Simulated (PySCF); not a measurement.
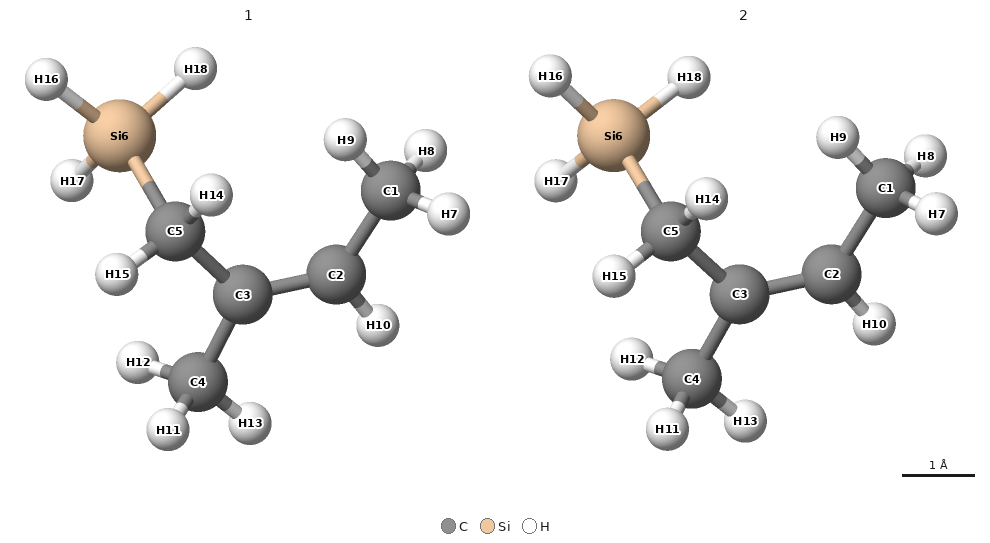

Two geometries of C5H12Si, drawn at one scale. One is the start of a relaxation, the other its converged end. The picture is a ball-and-stick view, seen at a tilt.

Theory: PySCF, PBE0-D3(BJ)/def2-SVP geometry optimisation, gas phase. 

> Which geometry has the lower energy?

Structure 1 is the relaxed one. The start comes from GFN2-xTB. Its atoms were then displaced at random by about 0.01 Å. After 9 geometry steps the energy has fallen by 18.2 kJ/mol. The largest moves after the best rigid fit, 0.18 Å, are those of H17 and H18. Largest moves by element: H 0.18 Å, C 0.06 Å, Si 0.03 Å. Some distances before and after: C4–H12 1.064 → 1.104 Å, Si6–H18 1.456 → 1.494 Å, C4–H13 1.131 → 1.099 Å, C1–C2 1.521 → 1.493 Å. Bond angles that change, for instance: H8–C1–H9 111.3° → 107.4°, H11–C4–H13 105.0° → 108.3°, C2–C1–H7 108.0° → 111.1°.

Cost: the PBE0-D3(BJ)/def2-SVP geometry optimisation behind this (18 atoms in its input) needed 99 s on one thread of Arm Neoverse V1, with a peak memory of 0.61 GiB. The host was shared with other jobs, which can slow a run.
